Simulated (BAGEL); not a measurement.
**C3H6O2 (1,3-dioxolane): B3LYP/def2-SVP (density fitting with cc-pvqz-jkfit)**

What is the energy change on altering one bond length of C3H6O2 (1,3-dioxolane) at B3LYP/def2-SVP (density fitting with cc-pvqz-jkfit)? 

The calculation is run with BAGEL 1.2.2.

1 further run of the same task is left out (it didn't finish).

### 1 The structure to begin with

The species is C3H6O2 (11 atoms), meant as a singlet with charge 0. As SMILES, `C1COCO1`. Geometry: relaxed at PBE0-D4/def2-TZVP. This is one conformer, not always the lowest.

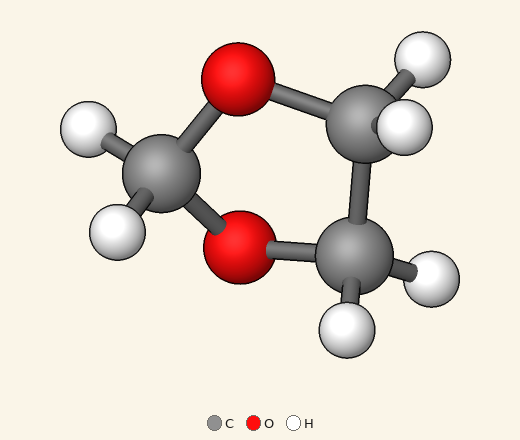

Viewed from a chosen angle; carbon grey, oxygen red, hydrogen white.

### 2 A single-point energy at B3LYP/def2-SVP (density fitting with cc-pvqz-jkfit)

input.json

```json
{ "bagel" : [

{
  "title" : "molecule",
  "basis" : "svp",
  "df_basis" : "cc-pvqz-jkfit",
  "angstrom" : true,
  "geometry" : [
    { "atom" : "C", "xyz" : [       0.016870,       1.007810,      -0.451330 ] },
    { "atom" : "C", "xyz" : [      -0.004790,      -0.434120,      -0.952120 ] },
    { "atom" : "O", "xyz" : [      -0.587630,      -1.133270,       0.127610 ] },
    { "atom" : "C", "xyz" : [      -0.067020,      -0.497850,       1.254910 ] },
    { "atom" : "O", "xyz" : [      -0.003650,       0.876750,       0.961780 ] },
    { "atom" : "H", "xyz" : [       0.913380,       1.547890,      -0.769090 ] },
    { "atom" : "H", "xyz" : [      -0.868390,       1.566670,      -0.769480 ] },
    { "atom" : "H", "xyz" : [      -0.617960,      -0.586160,      -1.839710 ] },
    { "atom" : "H", "xyz" : [       1.011500,      -0.804150,      -1.145340 ] },
    { "atom" : "H", "xyz" : [       0.943920,      -0.877910,       1.481700 ] },
    { "atom" : "H", "xyz" : [      -0.736210,      -0.665670,       2.101080 ] }
  ]
},

{
  "title" : "ks",
  "xc_func" : "b3lyp"
},

{
  "title" : "print",
  "file" : "orbitals.molden",
  "orbitals" : true
}

]}
```

Launch:

```bash
BAGEL_NUM_THREADS=1 BAGEL input.json > input.out
```

The log of the run:

```text
* using 1 threads per process

  ===============================================================
  ===============================================================

  *** Geometry ***

  { "atom" : "C", "xyz" : [      0.031880,      1.904485,     -0.852890 ] },
  { "atom" : "C", "xyz" : [     -0.009052,     -0.820368,     -1.799246 ] },
  { "atom" : "O", "xyz" : [     -1.110460,     -2.141570,      0.241148 ] },
  { "atom" : "C", "xyz" : [     -0.126649,     -0.940800,      2.371436 ] },
  { "atom" : "O", "xyz" : [     -0.006898,      1.656817,      1.817501 ] },
  { "atom" : "H", "xyz" : [      1.726038,      2.925088,     -1.453369 ] },
  { "atom" : "H", "xyz" : [     -1.641019,      2.960577,     -1.454106 ] },
  { "atom" : "H", "xyz" : [     -1.167775,     -1.107682,     -3.476548 ] },
  { "atom" : "H", "xyz" : [      1.911458,     -1.519623,     -2.164379 ] },
  { "atom" : "H", "xyz" : [      1.783750,     -1.659009,      2.800007 ] },
  { "atom" : "H", "xyz" : [     -1.391235,     -1.257934,      3.970466 ] },

  Number of auxiliary basis functions:      836

  Since a DF basis is specified, we compute 2- and 3-index integrals:
    o Being stored without compression. Storage requirement is 0.067 GB

  Number of basis functions:      100
  Number of electrons      :       40

    * METHOD: MOLECULE                             0.92

  *** Kohn-Sham DFT ***

    * Removing 23546 points whose weight is below 1.00e-10
    * Grid points: 140420

  === Nuclear Repulsion ===
   195.4273269768

       - DIIS with orbital gradients will be used.

  === KS iteration (b3lyp / svp) ===
      0       -231.75612376          0.14334550           0.64
      1       -205.85195991          0.15160744           0.61
      2       -216.61905402          0.17733302           0.62
      3       -258.79778273          0.10603937           0.62
      4       -252.70624419          0.12134297           0.60
      5       -266.69209888          0.04640726           0.60
      6       -266.62485826          0.04982499           0.59
      7       -267.60934755          0.02821443           0.63
      8       -268.11915159          0.00628368           0.60
      9       -268.13788962          0.00321417           0.58
     10       -268.14344865          0.00059830           0.63
     11       -268.14359199          0.00028758           0.60
     12       -268.14364009          0.00004944           0.61
     13       -268.14364127          0.00002642           0.59
     14       -268.14364171          0.00000522           0.59
     15       -268.14364173          0.00000161           0.60
     16       -268.14364173          0.00000060           0.62
     17       -268.14364173          0.00000016           0.65
     18       -268.14364173          0.00000004           0.62
     19       -268.14364173          0.00000002           0.68
     20       -268.14364173          0.00000001           0.65
    * SCF iteration converged.

    * Permanent dipole moment:
           (   -0.285542,    -0.018189,     0.481470) a.u.

    * METHOD: KS                                  14.00

    * METHOD: PRINT                                0.02

  ===============================================================
```

It took 15 s on 1 thread of Arm Neoverse V1, shared host; peak memory 0.64 GiB.

### 3 The distorted shape, same level

dft.json

```json
{ "bagel" : [

{
  "title" : "molecule",
  "basis" : "svp",
  "df_basis" : "cc-pvqz-jkfit",
  "angstrom" : true,
  "geometry" : [
    { "atom" : "C", "xyz" : [       0.108861,       1.030620,      -0.318169 ] },
    { "atom" : "C", "xyz" : [       0.087201,      -0.411310,      -0.818959 ] },
    { "atom" : "O", "xyz" : [      -0.495639,      -1.110460,       0.260771 ] },
    { "atom" : "C", "xyz" : [       0.024971,      -0.475040,       1.388071 ] },
    { "atom" : "O", "xyz" : [       0.088341,       0.899560,       1.094941 ] },
    { "atom" : "H", "xyz" : [       1.005371,       1.570700,      -0.635929 ] },
    { "atom" : "H", "xyz" : [      -0.776399,       1.589480,      -0.636319 ] },
    { "atom" : "H", "xyz" : [      -0.617960,      -0.586160,      -1.839710 ] },
    { "atom" : "H", "xyz" : [       1.103491,      -0.781340,      -1.012179 ] },
    { "atom" : "H", "xyz" : [       1.035911,      -0.855100,       1.614861 ] },
    { "atom" : "H", "xyz" : [      -0.644219,      -0.642860,       2.234241 ] }
  ]
},

{
  "title" : "ks",
  "xc_func" : "b3lyp"
},

{
  "title" : "print",
  "file" : "orbitals.molden",
  "orbitals" : true
}

]}
```

Launch:

```bash
BAGEL_NUM_THREADS=1 BAGEL dft.json > dft.out
```

The log of the run:

```text
* using 1 threads per process

  ===============================================================
  ===============================================================

  *** Geometry ***

  { "atom" : "C", "xyz" : [      0.205717,      1.947590,     -0.601252 ] },
  { "atom" : "C", "xyz" : [      0.164786,     -0.777263,     -1.547608 ] },
  { "atom" : "O", "xyz" : [     -0.936622,     -2.098465,      0.492786 ] },
  { "atom" : "C", "xyz" : [      0.047188,     -0.897695,      2.623074 ] },
  { "atom" : "O", "xyz" : [      0.166940,      1.699922,      2.069139 ] },
  { "atom" : "H", "xyz" : [      1.899876,      2.968193,     -1.201732 ] },
  { "atom" : "H", "xyz" : [     -1.467181,      3.003682,     -1.202469 ] },
  { "atom" : "H", "xyz" : [     -1.167775,     -1.107682,     -3.476548 ] },
  { "atom" : "H", "xyz" : [      2.085296,     -1.476519,     -1.912741 ] },
  { "atom" : "H", "xyz" : [      1.957588,     -1.615905,      3.051645 ] },
  { "atom" : "H", "xyz" : [     -1.217397,     -1.214829,      4.222104 ] },

  Number of auxiliary basis functions:      836

  Since a DF basis is specified, we compute 2- and 3-index integrals:
    o Being stored without compression. Storage requirement is 0.067 GB

  Number of basis functions:      100
  Number of electrons      :       40

    * METHOD: MOLECULE                             0.91

  *** Kohn-Sham DFT ***

    * Removing 23302 points whose weight is below 1.00e-10
    * Grid points: 140664

  === Nuclear Repulsion ===
   194.6998265544

       - DIIS with orbital gradients will be used.

  === KS iteration (b3lyp / svp) ===
      0       -231.96653644          0.14258252           0.61
      1       -206.54764255          0.14931743           0.57
      2       -216.35923919          0.18047221           0.57
      3       -257.03681542          0.11485899           0.62
      4       -252.11278841          0.12263520           0.67
      5       -265.61417760          0.06167557           0.66
      6       -264.03789128          0.08256798           0.63
      7       -255.59231813          0.11309498           0.65
      8       -267.95518409          0.01626505           0.63
      9       -268.02350803          0.01402836           0.59
     10       -268.13166737          0.00144906           0.61
     11       -268.13254860          0.00076771           0.60
     12       -268.13284911          0.00024264           0.63
     13       -268.13288561          0.00004854           0.64
     14       -268.13288644          0.00003091           0.67
     15       -268.13288702          0.00001056           0.67
     16       -268.13288708          0.00000120           0.57
     17       -268.13288708          0.00000104           0.58
     18       -268.13288708          0.00000024           0.57
     19       -268.13288708          0.00000006           0.57
     20       -268.13288708          0.00000002           0.57
     21       -268.13288708          0.00000002           0.59
     22       -268.13288708          0.00000000           0.59
    * SCF iteration converged.

    * Permanent dipole moment:
           (   -0.302165,    -0.027536,     0.433692) a.u.

    * METHOD: KS                                  15.08

    * METHOD: PRINT                                0.03

  ===============================================================
```

Wall time 16 s (1 thread of Arm Neoverse V1, shared host); peak memory 0.65 GiB.

### 4 What came out

At B3LYP/def2-SVP (density fitting with cc-pvqz-jkfit):

| quantity | value |
| --- | --- |
| first shape: total energy | -268.14364 Eh |
| first shape: dipole moment | 1.42 D |
| first shape: HOMO energy | -7.04 eV |
| first shape: LUMO energy | 1.53 eV |
| first shape: HOMO–LUMO gap | 8.57 eV |
| distorted shape: total energy | -268.13289 Eh |
| distorted shape: dipole moment | 1.35 D |
| distorted shape: HOMO energy | -7.08 eV |
| distorted shape: LUMO energy | 1.21 eV |
| distorted shape: HOMO–LUMO gap | 8.29 eV |
| energy change with the C2–H8 bond stretched from 1.089 to 1.253 Å | 0.293 eV |

What this shows: With the C2–H8 bond stretched from 1.089 to 1.253 Å the energy rises by 0.29 eV (6.7 kcal/mol). The first shape isn't relaxed at this level, so the change isn't measured from a minimum.
